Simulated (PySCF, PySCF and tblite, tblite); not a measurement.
# C5H7F3: a scan of pseudorotation, part 4 of 4

PySCF and tblite. Atoms count from 0. The steps go on from the part before.

## Step 17: Couplings, coordinate held at 216: B3LYP/pcJ-1+6-31G*

What the job is given:

```
{"job": {"kind": "j", "xc": "B3LYP", "basis": {"default": "6-31G*", "H": "pcJ-1", "F": "pcJ-1"}, "nuclei": ["H", "F"], "every": 4, "pop": false}, "charge": 0, "multiplicity": 1}
F      2.343150    -0.312306     0.649076
C      1.267486    -0.138913    -0.192440
C      0.252981    -1.284840    -0.013292
C     -1.125404    -0.636119     0.167760
C     -0.924943     0.839640    -0.170355
F     -1.791214     1.643060     0.502061
F     -1.187191     1.077226    -1.489882
C      0.528959     1.155491     0.150047
H      1.684143    -0.112544    -1.204735
H      0.533620    -1.867737     0.863033
H      0.268577    -1.945021    -0.878192
H     -1.884126    -1.073000    -0.479348
H     -1.469969    -0.698450     1.199736
H      0.617393     1.355929     1.218637
H      0.886750     2.018882    -0.407688
```

What it wrote:

```text
coarse grid: 13032 points
cycle   1  E = -494.1776065973  dE =  1.027e+00  |g| = 8.784e-01  |ddm| = 3.261e+00
cycle   2  E = -494.0472329623  dE =  1.304e-01  |g| = 1.314e+00  |ddm| = 1.248e+00
cycle   3  E = -494.3026890347  dE = -2.555e-01  |g| = 1.027e-01  |ddm| = 7.594e-01
cycle   4  E = -494.3046230496  dE = -1.934e-03  |g| = 4.681e-02  |ddm| = 1.175e-01
cycle   5  E = -494.3051197276  dE = -4.967e-04  |g| = 5.790e-03  |ddm| = 4.213e-02
cycle   6  E = -494.3051256444  dE = -5.917e-06  |g| = 2.603e-03  |ddm| = 6.446e-03
final grid: 128456 points
cycle   7  E = -494.2956752431  dE = -1.398e-04  |g| = 9.653e-03  |ddm| = 2.529e-02
cycle   8  E = -494.2956539930  dE =  2.125e-05  |g| = 1.495e-02  |ddm| = 1.573e-02
cycle   9  E = -494.2956913519  dE = -3.736e-05  |g| = 7.749e-04  |ddm| = 9.718e-03
cycle  10  E = -494.2956914332  dE = -8.126e-08  |g| = 3.967e-04  |ddm| = 8.529e-04
cycle  11  E = -494.2956914677  dE = -3.457e-08  |g| = 4.271e-05  |ddm| = 3.352e-04
cycle  12  E = -494.2956914681  dE = -3.143e-10  |g| = 1.697e-05  |ddm| = 4.319e-05
converged SCF energy = -494.2956914681

Indirect spin-spin couplings (Hz)
  i      j    bonds     total        FC       PSO       DSO        SD
  0 F    5 F    4      2.458     2.314    -0.243    -0.927     1.315
  0 F    6 F    4      5.589     3.912     4.801    -1.039    -2.086
  0 F    8 H    2     62.269    58.424     8.372    -0.783    -3.743
  0 F    9 H    3     35.110    34.974     0.217     0.719    -0.799
  0 F   10 H    3      8.689     8.601     1.464    -1.117    -0.259
  0 F   11 H    4      1.571     1.852     1.068    -1.438     0.090
  0 F   12 H    4     -1.264    -1.126     0.725    -0.597    -0.266
  0 F   13 H    3     27.447    27.066     0.428     0.630    -0.676
  0 F   14 H    3      0.578    -0.008     1.521    -0.721    -0.214
  5 F    6 F    2    218.241    58.385    82.376    -0.263    77.744
  5 F    9 H    4      0.366     0.714     0.853    -1.053    -0.148
  5 F   11 H    3     -1.787    -1.488     0.415    -0.667    -0.048
  5 F   12 H    3     11.140    10.944     0.304     0.666    -0.774
  5 F   13 H    3      8.103     7.576     0.602     0.566    -0.642
  5 F   14 H    3     -1.733    -1.417     0.265    -0.492    -0.089
  6 F    8 H    4      0.771     0.223     0.128     0.519    -0.098
  6 F   11 H    3     19.978    20.461    -0.404     0.657    -0.736
  6 F   12 H    3     24.508    25.938     0.515    -1.798    -0.147
  6 F   13 H    3     26.785    28.462     0.338    -1.834    -0.180
  6 F   14 H    3     15.047    15.311    -0.211     0.548    -0.600
  8 H    9 H    3      4.112     4.812     1.364    -2.064         -
  8 H   10 H    3     11.104    10.850    -0.614     0.868         -
  8 H   11 H    4     -0.297     0.021     0.621    -0.939         -
  8 H   12 H    4     -1.161    -0.547     1.281    -1.895         -
  8 H   13 H    3      8.510     9.338     1.526    -2.355         -
  8 H   14 H    3      8.716     8.542    -0.490     0.664         -
  9 H   10 H    2    -15.791   -15.462     1.624    -1.953         -
  9 H   11 H    3      2.821     3.374     1.015    -1.568         -
  9 H   12 H    3     15.643    15.396    -0.542     0.789         -
  9 H   13 H    4      0.321     0.386     0.013    -0.079         -
  9 H   14 H    4     -1.281    -0.686     1.327    -1.922         -
 10 H   11 H    3     12.288    12.072    -0.457     0.673         -
 10 H   12 H    3      8.196     8.909     1.366    -2.079         -
 10 H   13 H    4     -1.193    -0.589     1.302    -1.907         -
 11 H   12 H    2    -15.688   -15.383     1.512    -1.818         -
 11 H   13 H    4     -0.469     0.120     1.258    -1.847         -
 11 H   14 H    4      1.873     2.431     1.348    -1.906         -
 12 H   13 H    4      1.684     1.521    -0.569     0.732         -
 12 H   14 H    4     -0.546     0.039     1.276    -1.861         -
 13 H   14 H    2    -15.316   -15.035     1.371    -1.652         -
```

It took 37 s on 1 thread of INTEL XEON PLATINUM 8581C at 2.10GHz, shared host; peak memory 0.94 GiB.

This run: HOMO -8.81 eV, LUMO 1.03 eV; dipole 1.41 D.

## Step 18: Couplings, coordinate held at 288: B3LYP/pcJ-1+6-31G*

What the job is given:

```
{"job": {"kind": "j", "xc": "B3LYP", "basis": {"default": "6-31G*", "H": "pcJ-1", "F": "pcJ-1"}, "nuclei": ["H", "F"], "every": 4, "pop": false}, "charge": 0, "multiplicity": 1}
F      2.449627    -0.313105     0.385436
C      1.241703    -0.199161    -0.259000
C      0.251602    -1.257526     0.231661
C     -1.116256    -0.664125    -0.097826
C     -0.930149     0.856481    -0.015475
F     -1.591385     1.384625     1.052344
F     -1.489079     1.474248    -1.095773
C      0.570853     1.136530     0.067914
H      1.455578    -0.298440    -1.329208
H      0.377120    -1.369796     1.309744
H      0.410687    -2.225181    -0.238793
H     -1.419600    -0.912465    -1.115540
H     -1.897049    -0.990530     0.586778
H      0.823542     1.426665     1.088636
H      0.857029     1.940069    -0.608366
```

What it wrote:

```text
coarse grid: 13032 points
cycle   1  E = -494.1773812769  dE =  1.033e+00  |g| = 8.807e-01  |ddm| = 3.261e+00
cycle   2  E = -494.0451384433  dE =  1.322e-01  |g| = 1.321e+00  |ddm| = 1.279e+00
cycle   3  E = -494.3032693146  dE = -2.581e-01  |g| = 1.042e-01  |ddm| = 7.802e-01
cycle   4  E = -494.3052784646  dE = -2.009e-03  |g| = 4.727e-02  |ddm| = 1.196e-01
cycle   5  E = -494.3057853940  dE = -5.069e-04  |g| = 5.749e-03  |ddm| = 4.274e-02
cycle   6  E = -494.3057909784  dE = -5.584e-06  |g| = 2.769e-03  |ddm| = 6.286e-03
final grid: 128456 points
cycle   7  E = -494.2962695191  dE = -1.398e-04  |g| = 9.768e-03  |ddm| = 2.805e-02
cycle   8  E = -494.2962475289  dE =  2.199e-05  |g| = 1.519e-02  |ddm| = 1.612e-02
cycle   9  E = -494.2962859229  dE = -3.839e-05  |g| = 7.648e-04  |ddm| = 1.005e-02
cycle  10  E = -494.2962860033  dE = -8.042e-08  |g| = 3.861e-04  |ddm| = 8.226e-04
cycle  11  E = -494.2962860363  dE = -3.294e-08  |g| = 4.442e-05  |ddm| = 3.257e-04
cycle  12  E = -494.2962860366  dE = -3.776e-10  |g| = 1.787e-05  |ddm| = 5.046e-05
converged SCF energy = -494.2962860366

Indirect spin-spin couplings (Hz)
  i      j    bonds     total        FC       PSO       DSO        SD
  0 F    5 F    4     -1.389     0.794    -1.074    -0.802    -0.307
  0 F    6 F    4      5.938     4.483     3.585    -1.056    -1.074
  0 F    8 H    2     60.859    56.568     8.668    -0.820    -3.557
  0 F    9 H    3     20.611    19.948     0.836     0.428    -0.601
  0 F   10 H    3     -1.201    -2.038     1.571    -0.614    -0.119
  0 F   11 H    4     -1.672    -1.016     0.524    -1.262     0.083
  0 F   12 H    4      0.682     1.062     0.937    -1.258    -0.059
  0 F   13 H    3     23.722    23.310     0.517     0.590    -0.695
  0 F   14 H    3     -0.198    -0.718     1.383    -0.676    -0.187
  5 F    6 F    2    221.610    64.739    79.221    -0.259    77.909
  5 F    8 H    4      1.483     2.070     0.797    -1.451     0.067
  5 F   10 H    4      0.687     0.867     1.243    -1.427     0.004
  5 F   11 H    3     12.691    13.799     0.578    -1.550    -0.135
  5 F   12 H    3     19.333    20.044    -0.678     0.768    -0.802
  5 F   13 H    3     20.463    20.743    -0.291     0.937    -0.927
  5 F   14 H    3      1.325     1.769     0.631    -1.001    -0.074
  6 F    8 H    4      0.411    -0.141     0.594     0.070    -0.111
  6 F    9 H    4      0.446     1.152     0.693    -1.458     0.059
  6 F   10 H    4      0.223     0.372     1.088    -1.118    -0.120
  6 F   11 H    3     21.511    21.895    -0.335     0.922    -0.971
  6 F   12 H    3      1.352     1.779     0.674    -1.050    -0.051
  6 F   13 H    3     13.675    14.953     0.442    -1.531    -0.189
  6 F   14 H    3     18.504    19.248    -0.763     0.797    -0.779
  8 H    9 H    3      9.612    10.505     1.649    -2.541         -
  8 H   10 H    3      7.443     7.353    -0.227     0.318         -
  8 H   12 H    4     -1.358    -0.805     1.179    -1.732         -
  8 H   13 H    3      9.135     9.976     1.542    -2.383         -
  8 H   14 H    3      9.139     8.982    -0.447     0.604         -
  9 H   10 H    2    -13.467   -13.135     1.617    -1.949         -
  9 H   11 H    3     14.218    15.040     1.571    -2.393         -
  9 H   12 H    3     11.071    10.939    -0.331     0.464         -
  9 H   13 H    4      0.366     0.129    -0.706     0.943         -
  9 H   14 H    4     -1.026    -0.449     1.235    -1.811         -
 10 H   11 H    3      9.695     9.574    -0.236     0.357         -
 10 H   12 H    3      0.323     0.692     0.692    -1.061         -
 10 H   13 H    4     -1.050    -0.486     1.224    -1.788         -
 10 H   14 H    4      1.003     1.540     1.227    -1.764         -
 11 H   12 H    2    -16.316   -16.010     1.493    -1.799         -
 11 H   13 H    4     -0.639    -0.006     1.341    -1.974         -
 11 H   14 H    4      0.745     1.090     0.721    -1.066         -
 12 H   13 H    4      1.436     1.770     0.682    -1.016         -
 12 H   14 H    4     -1.114    -0.481     1.439    -2.072         -
 13 H   14 H    2    -16.455   -16.185     1.337    -1.607         -
```

It took 36 s on 1 thread of INTEL XEON PLATINUM 8581C at 2.10GHz, shared host; peak memory 0.93 GiB.

Key values: HOMO -8.84 eV, LUMO 0.96 eV; dipole 1.73 D.

## Step 19: The scan in numbers

What the job is given:

```
{"job": {"smiles": "FC1CCC(F)(F)C1", "charge": 0, "mult": 1, "motion": "pseudorotation", "what": "5-membered ring", "atoms": [1, 2, 3, 4, 7], "ring": [1, 2, 3, 4, 7], "study": "scan", "drives": [{"terms": [["phase", [1, 2, 3, 4, 7], 1]], "values": [0, 18, 36, 54, 72, 90, 108, 126, 144, 162, 180, 198, 216, 234, 252, 270, 288, 306, 324, 342], "periodic": true}], "seed": 736, "jobs": [{"kind": "nmr", "xc": "PBE0", "basis": "pcSseg-1", "every": 2}, {"kind": "j", "xc": "B3LYP", "basis": {"default": "6-31G*", "H": "pcJ-1", "F": "pcJ-1"}, "nuclei": ["H", "F"], "every": 4}], "xc": "PBE0", "basis": "pcSseg-1", "kind": "scan"}, "charge": 0, "multiplicity": 1}
F      1.703430    -0.304603     1.377983
C      1.281842    -0.164498     0.069974
C      0.256653    -1.253096    -0.249894
C     -1.060750    -0.673642     0.260123
C     -0.956239     0.808680    -0.089892
F     -1.672432     1.591060     0.759867
F     -1.500195     1.055004    -1.319808
C      0.535938     1.163968    -0.085383
H      2.189271    -0.226014    -0.538139
H      0.516423    -2.192103     0.234354
H      0.215854    -1.403997    -1.328360
H     -1.939830    -1.125274    -0.194761
H     -1.128837    -0.761119     1.344814
H      0.756684     1.826052     0.751566
H      0.797774     1.667571    -1.014356
```

What it wrote:

```text
coordinate    xTB      DFT (kcal/mol)
   359.90    1.479    1.826
    17.90    1.738        -
    36.00    1.840    2.027
    54.10    1.734        -
    72.10    1.424    1.752
    90.20    0.941        -
   108.20    0.416    0.546
   126.10    0.053        -
   143.90    0.000    0.000
   161.90    0.273        -
   179.90    0.706    1.131
   197.90    1.083        -
   216.00    1.254    1.875
   234.10    1.196        -
   252.10    0.944    1.546
   270.10    0.704        -
   288.00    0.574    1.505
   305.90    0.611        -
   323.90    0.829    1.424
   341.90    1.147        -
```

Shieldings (ppm) of atoms that vary much, hydrogens weighed ten times:

| coordinate (°) | DFT energy (kcal/mol) | F0 | F5 | F6 | H14 | H10 |
| --- | --- | --- | --- | --- | --- | --- |
| 359.9 | 1.83 | 355.8 | 285.9 | 287.7 | 29.26 | 29.28 |
| 36.0 | 2.03 | 353.5 | 279.9 | 285.2 | 29.51 | 29.36 |
| 72.1 | 1.75 | 362.9 | 268.9 | 276.4 | 29.50 | 29.57 |
| 108.2 | 0.55 | 373.8 | 271.3 | 272.9 | 29.38 | 29.84 |
| 143.9 | 0.00 | 366.9 | 286.0 | 280.1 | 29.04 | 29.81 |
| 179.9 | 1.13 | 361.1 | 290.1 | 287.6 | 28.91 | 29.43 |
| 216.0 | 1.88 | 370.2 | 286.2 | 281.6 | 29.03 | 29.22 |
| 252.1 | 1.55 | 381.4 | 279.6 | 270.7 | 29.05 | 29.33 |
| 288.0 | 1.50 | 380.2 | 271.1 | 267.3 | 28.87 | 29.45 |
| 323.9 | 1.42 | 371.0 | 276.9 | 278.3 | 28.90 | 29.43 |

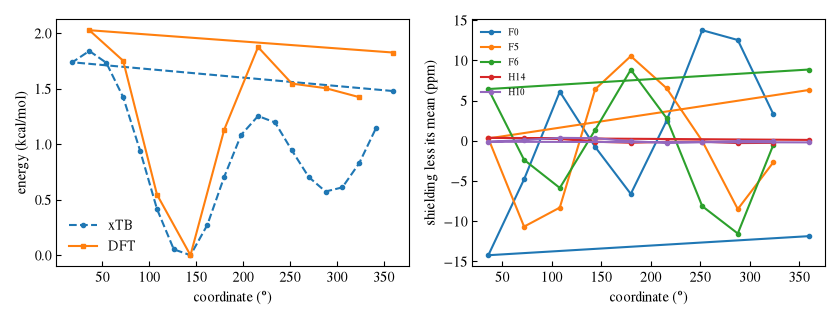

Energy and shieldings along the coordinate.

Couplings (Hz) that vary most:

| coordinate (°) | F0–H10 | F0–H14 | F6–H13 | F6–H12 | F5–H11 | F5–H14 |
| --- | --- | --- | --- | --- | --- | --- |
| 359.9 | 7.6 | 24.4 | -1.9 | -1.8 | 24.2 | 22.0 |
| 72.1 | 34.8 | 36.2 | -1.6 | 2.8 | 12.3 | 19.0 |
| 143.9 | 36.3 | 24.4 | 14.4 | 24.4 | -1.9 | 0.6 |
| 216.0 | 8.7 | 0.6 | 26.8 | 24.5 | -1.8 | -1.7 |
| 288.0 | -1.2 | -0.2 | 13.7 | 1.4 | 12.7 | 1.3 |

## Step 20: Summary of results

The summary covers parts 1 to 4.

```
                   quantity                        value
energy range along the scan  DFT 2.03, xTB 1.84 kcal/mol
             range of σ(F0)           353.5 to 381.4 ppm
```

The coupling F0–H10 swings from -1.2 to 36.3 Hz along the coordinate. The DFT energy changes by 2.03 kcal/mol over the points computed, against kT of 0.59 kcal/mol at 298 K.

Hardware used for the timed runs behind this: one thread of Intel Xeon Platinum 8581C. The machines were shared with other jobs.
